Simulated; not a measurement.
## Geometry relaxation, with input and output: C2H9NSi

The run: geometry relaxation of C2H9NSi, SMILES CN(C)[SiH3]. Method and program: B3LYP/def2-SVP, RKS.

The geometry comes from this level: PBE0-D4/def2-TZVP. Figures and captions count atoms from 1; the log counts them from 0 in places.

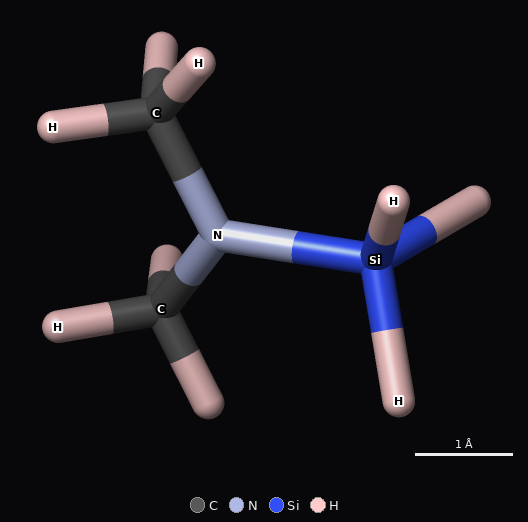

Figure 1. The structure as given in the input (stick view, seen at a tilt). Bond lengths as drawn: C–H 1.09 to 1.10 Å, C–N 1.44 Å, H–Si 1.49 to 1.50 Å and N–Si 1.72 Å.

**Summary**

| quantity | value |
| --- | --- |
| outcome | converged |
| total energy | −425.702521 hartree |
| basis functions | 105 |
| largest force | 0.008 eV/Å |
| SCF solution under orbital rotations | stable |
| dipole moment | 0.93 D |
| hardware | 1 thread of Arm Neoverse V1, 24 GiB of memory available, shared host |
| wall time | 24 s |
| peak memory | 0.22 GiB |

**Input file**
```yaml
crystal:
  periodic: [false, false, false]
  atoms:
    - {symbol: C, position_ang: [-0.853400, 1.051500, -0.567400]}
    - {symbol: "N", position_ang: [-0.064300, 0.101400, 0.176900]}
    - {symbol: C, position_ang: [1.257300, 0.576800, 0.503700]}
    - {symbol: Si, position_ang: [-0.404400, -1.580400, 0.101900]}
    - {symbol: H, position_ang: [-0.416100, 1.292500, -1.548500]}
    - {symbol: H, position_ang: [-0.947500, 1.991500, -0.009400]}
    - {symbol: H, position_ang: [-1.860700, 0.663700, -0.735400]}
    - {symbol: H, position_ang: [1.197400, 1.509100, 1.079000]}
    - {symbol: H, position_ang: [1.870100, 0.778300, -0.388400]}
    - {symbol: H, position_ang: [1.787100, -0.156700, 1.115700]}
    - {symbol: H, position_ang: [0.068700, -2.275300, -1.137100]}
    - {symbol: H, position_ang: [-1.879700, -1.752300, 0.167000]}
    - {symbol: H, position_ang: [0.265600, -2.234700, 1.256700]}
basis:
  gaussian:
    orbitals: def2-SVP
hamiltonian:
  xc: {name: B3LYP}
magnetization:
  spin_polarized: false
relax: {}
```

Command:
```bash
dft run job.yaml --threads 1 --pin off --max-ram 3480MiB --events-out events.jsonl --progress --plain --runs-dir runs
```

**Log**
```
The last accepted step is kept in runs//last_step.txt (removed where the run ends without a failure and the disk answers)
Functional definition: B3LYP
  name "B3LYP"
  parameter a0 = 0.2
  parameter ax = 0.72
  parameter ac = 0.81
  exchange = (1 - a0 - ax)*slater_x + ax*b88_x + a0*exact_x
  correlation = (1 - ac)*vwn_rpa_c + ac*lyp_c
1161 factors; integrals over basis functions are off by at most 5.7e-4 eV
mean field evaluation 1: about -11576.8978 eV, gradient 5.4e1 eV
mean field evaluation 2: about -11567.2964 eV, gradient 8.3e1 eV
mean field evaluation 4: about -11583.8822 eV, gradient 4.0e0 eV
mean field evaluation 8: about -11583.9303 eV, gradient 1.9e-2 eV
mean field -11583.93026519 eV, -425.7015853760 hartree, gradient 2.4e-5 eV, S^2 0.000000; 0 other end points of the search recorded, 0 dependent functions left out
the calculation of the forces begins
reference -11583.93052428 eV, -425.7015948970 hartree; 21, 21 occupied and 84, 84 virtual orbitals, 1161 factors
relax step   1: F+E_penalty+E_count = -11583.93026519 eV  Δ(F+E_penalty+E_count) = +0.000e0 eV  max|allowed force component| = 5.237e-1 eV/Å  Δτ_max = 0.0000 Å  (23 SCF iters, accepted)
these checks for a lower state are left out or cut short: starts, cluster_reference, orbital_swaps, neighbouring_geometries, increment
1161 factors; integrals over basis functions are off by at most 5.8e-4 eV
mean field evaluation 16: about -11583.9378 eV, gradient 4.2e-3 eV
mean field -11583.95207207 eV, -425.7023867637 hartree, gradient 4.4e-5 eV, S^2 0.000000; 0 other end points of the search recorded, 0 dependent functions left out
the calculation of the forces begins
reference -11583.95233213 eV, -425.7023963207 hartree; 21, 21 occupied and 84, 84 virtual orbitals, 1161 factors
relax step   2: F+E_penalty+E_count = -11583.95207207 eV  Δ(F+E_penalty+E_count) = -2.181e-2 eV  max|allowed force component| = 3.280e-1 eV/Å  Δτ_max = 0.0285 Å  (24 SCF iters, accepted)
these checks for a lower state are left out or cut short: starts, cluster_reference, orbital_swaps, neighbouring_geometries, increment
1161 factors; integrals over basis functions are off by at most 6.0e-4 eV
mean field -11583.95535654 eV, -425.7025074658 hartree, gradient 4.4e-5 eV, S^2 0.000000; 0 other end points of the search recorded, 0 dependent functions left out
the calculation of the forces begins
reference -11583.95561680 eV, -425.7025170303 hartree; 21, 21 occupied and 84, 84 virtual orbitals, 1161 factors
relax step   3: F+E_penalty+E_count = -11583.95535654 eV  Δ(F+E_penalty+E_count) = -3.284e-3 eV  max|allowed force component| = 5.959e-2 eV/Å  Δτ_max = 0.0159 Å  (24 SCF iters, accepted)
these checks for a lower state are left out or cut short: starts, cluster_reference, orbital_swaps, neighbouring_geometries, increment
1161 factors; integrals over basis functions are off by at most 6.0e-4 eV
mean field -11583.95547332 eV, -425.7025117576 hartree, gradient 8.5e-6 eV, S^2 0.000000; 0 other end points of the search recorded, 0 dependent functions left out
the calculation of the forces begins
reference -11583.95573358 eV, -425.7025213217 hartree; 21, 21 occupied and 84, 84 virtual orbitals, 1161 factors
relax step   4: F+E_penalty+E_count = -11583.95547332 eV  Δ(F+E_penalty+E_count) = -1.168e-4 eV  max|allowed force component| = 6.880e-3 eV/Å  Δτ_max = 0.0064 Å  (21 SCF iters, accepted)
1161 factors; integrals over basis functions are off by at most 6.0e-4 eV
mean field evaluation 32: about -11583.9555 eV, gradient 8.5e-6 eV
```

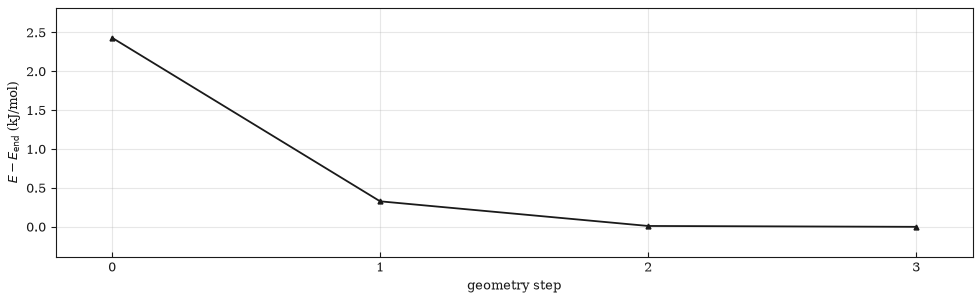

Figure 2. Progress of the relaxation, step by step (the first geometry is step 0 here and step 1 in the log).

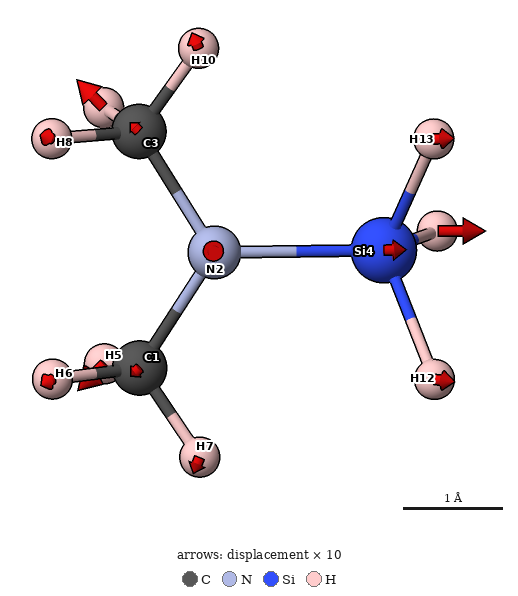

Figure 3. The starting structure with the displacements as red arrows, magnified 10 times (ball-and-stick view, seen at a tilt). The two geometries are laid on each other by the best rigid fit. The energy falls by 2.43 kJ/mol in 3 geometry steps. Largest force component: 0.52 eV/Å at the start, 0.0069 eV/Å at the end. The atom that moves furthest after the best rigid fit is H11 (0.050 Å). Largest moves by element: H 0.050 Å, N 0.024 Å, Si 0.024 Å, C 0.014 Å. Distances before and after: N2–Si4 1.717 → 1.742 Å, C1–H5 1.101 → 1.111 Å, C1–H7 1.092 → 1.101 Å, C1–N2 1.442 → 1.451 Å. (Atoms are counted from 1 in the order of the input.)

```
mean field -11583.95547332 eV, -425.7025117576 hartree, gradient 8.5e-6 eV, S^2 0.000000; 1 other end points of the search recorded, 0 dependent functions left out
the calculation of the forces begins
reference -11583.95573358 eV, -425.7025213217 hartree; 21, 21 occupied and 84, 84 virtual orbitals, 1161 factors
Total energy: -11583.95573358 eV, -425.7025213217 hartree
Atom 0 at    -0.858282     1.062533    -0.573894 Å, force     0.001990    -0.004492     0.003169 eV/Å
Atom 1 at    -0.053385     0.100862     0.155198 Å, force     0.003639     0.000328    -0.006880 eV/Å
Atom 2 at     1.268713     0.584182     0.505497 Å, force    -0.005105    -0.002891    -0.000389 eV/Å
Atom 3 at    -0.408411    -1.603906     0.099444 Å, force     0.000818    -0.000856    -0.002048 eV/Å
Atom 4 at    -0.432870     1.324809    -1.566190 Å, force    -0.000466     0.000620     0.002702 eV/Å
Atom 5 at    -0.953802     2.006105    -0.002893 Å, force    -0.001117    -0.000890    -0.000283 eV/Å
Atom 6 at    -1.875512     0.674266    -0.740411 Å, force     0.002323     0.000511    -0.000688 eV/Å
Atom 7 at     1.200660     1.521589     1.090415 Å, force     0.000497    -0.001256     0.000540 eV/Å
Atom 8 at     1.903800     0.799278    -0.380400 Å, force    -0.001623     0.000889     0.002112 eV/Å
Atom 9 at     1.802443    -0.152883     1.126068 Å, force    -0.000526     0.001156    -0.002121 eV/Å
Atom 10 at     0.056893    -2.323983    -1.135588 Å, force    -0.000903     0.000883     0.002097 eV/Å
Atom 11 at    -1.889211    -1.772161     0.173232 Å, force     0.001514     0.002710     0.001552 eV/Å
Atom 12 at     0.259065    -2.255288     1.264222 Å, force    -0.001041     0.003287     0.000237 eV/Å
Dipole moment:     0.056030     0.182091    -0.029736 e Å
```

**Trajectory as extended XYZ (Å, eV, eV/Å), 4 frames, from step=1 to step=4**
```
13
Properties=species:S:1:pos:R:3:forces:R:3 step=1 energy=-11583.93027
C    -0.8534    1.0515   -0.5674    0.0050  -0.0586   0.0735
N    -0.0643    0.1014    0.1769    0.0438   0.2952   0.0459
C     1.2573    0.5768    0.5037   -0.0797  -0.0404   0.0283
Si   -0.4044   -1.5804    0.1019   -0.1209  -0.5237   0.0095
H    -0.4161    1.2925   -1.5485    0.0966   0.1088  -0.3004
H    -0.9475    1.9915   -0.0094   -0.0518   0.3007   0.1195
H    -1.8607    0.6637   -0.7354   -0.2983  -0.0644  -0.0705
H     1.1974    1.5091    1.0790    0.0379   0.2814   0.1657
H     1.8701    0.7783   -0.3884    0.2185   0.0809  -0.2369
H     1.7871   -0.1567    1.1157    0.1903  -0.1745   0.1776
H     0.0687   -2.2753   -1.1371    0.0296  -0.0842  -0.0955
H    -1.8797   -1.7523    0.1670   -0.1002  -0.0462   0.0093
H     0.2656   -2.2347    1.2567    0.0291  -0.0749   0.0741
13
Properties=species:S:1:pos:R:3:forces:R:3 step=2 energy=-11583.95207
C    -0.8577    1.0590   -0.5709    0.0089  -0.0154   0.0103
N    -0.0586    0.1008    0.1654    0.0399   0.2270   0.0226
C     1.2649    0.5816    0.5062   -0.0180  -0.0096  -0.0040
Si   -0.4068   -1.5924    0.1013   -0.0625  -0.3280  -0.0213
H    -0.4282    1.3101   -1.5611    0.0257   0.0299  -0.0820
H    -0.9504    2.0048   -0.0088   -0.0098   0.0777   0.0450
H    -1.8736    0.6742   -0.7369   -0.0774  -0.0272  -0.0143
H     1.2030    1.5205    1.0840   -0.0030   0.0765   0.0487
H     1.8923    0.7881   -0.3835    0.0601   0.0221  -0.0640
H     1.7987   -0.1517    1.1266    0.0427  -0.0542   0.0467
H     0.0623   -2.3031   -1.1369    0.0068  -0.0107  -0.0182
H    -1.8854   -1.7721    0.1700   -0.0239   0.0097   0.0066
H     0.2595   -2.2545    1.2593    0.0107   0.0021   0.0239
13
Properties=species:S:1:pos:R:3:forces:R:3 step=3 energy=-11583.95536
C    -0.8586    1.0621   -0.5735    0.0042  -0.0068   0.0012
N    -0.0543    0.1003    0.1568    0.0142   0.0596  -0.0012
C     1.2684    0.5837    0.5059   -0.0056  -0.0046  -0.0037
Si   -0.4081   -1.6028    0.0994   -0.0079  -0.0516  -0.0075
H    -0.4335    1.3216   -1.5668   -0.0022   0.0004   0.0062
H    -0.9522    2.0070   -0.0044    0.0005  -0.0037   0.0004
H    -1.8768    0.6753   -0.7384    0.0053  -0.0009   0.0001
H     1.2013    1.5227    1.0884   -0.0018  -0.0032  -0.0008
H     1.9035    0.7960   -0.3808   -0.0034   0.0007   0.0056
H     1.8019   -0.1520    1.1284   -0.0031   0.0010  -0.0042
H     0.0594   -2.3186   -1.1380   -0.0070  -0.0012   0.0132
H    -1.8890   -1.7734    0.1736    0.0065   0.0044  -0.0030
H     0.2582   -2.2563    1.2641    0.0004   0.0057  -0.0062
13
Properties=species:S:1:pos:R:3:forces:R:3 step=4 energy=-11583.95547
C    -0.8583    1.0625   -0.5739    0.0020  -0.0045   0.0032
N    -0.0534    0.1009    0.1552    0.0036   0.0003  -0.0069
C     1.2687    0.5842    0.5055   -0.0051  -0.0029  -0.0004
Si   -0.4084   -1.6039    0.0994    0.0008  -0.0009  -0.0020
H    -0.4329    1.3248   -1.5662   -0.0005   0.0006   0.0027
H    -0.9538    2.0061   -0.0029   -0.0011  -0.0009  -0.0003
H    -1.8755    0.6743   -0.7404    0.0023   0.0005  -0.0007
H     1.2007    1.5216    1.0904    0.0005  -0.0013   0.0005
H     1.9038    0.7993   -0.3804   -0.0016   0.0009   0.0021
H     1.8024   -0.1529    1.1261   -0.0005   0.0012  -0.0021
H     0.0569   -2.3240   -1.1356   -0.0009   0.0009   0.0021
H    -1.8892   -1.7722    0.1732    0.0015   0.0027   0.0016
H     0.2591   -2.2553    1.2642   -0.0010   0.0033   0.0002
```

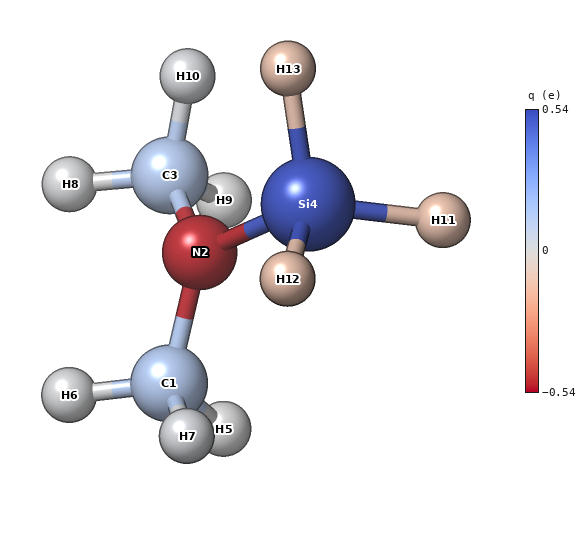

Figure 4. Mulliken charges, as the colour of each atom (ball-and-stick view, seen at a tilt; atoms are numbered from 1 in the order of the input). By element: C +0.14, N −0.50, Si +0.51 and H −0.12 to +0.02 e.
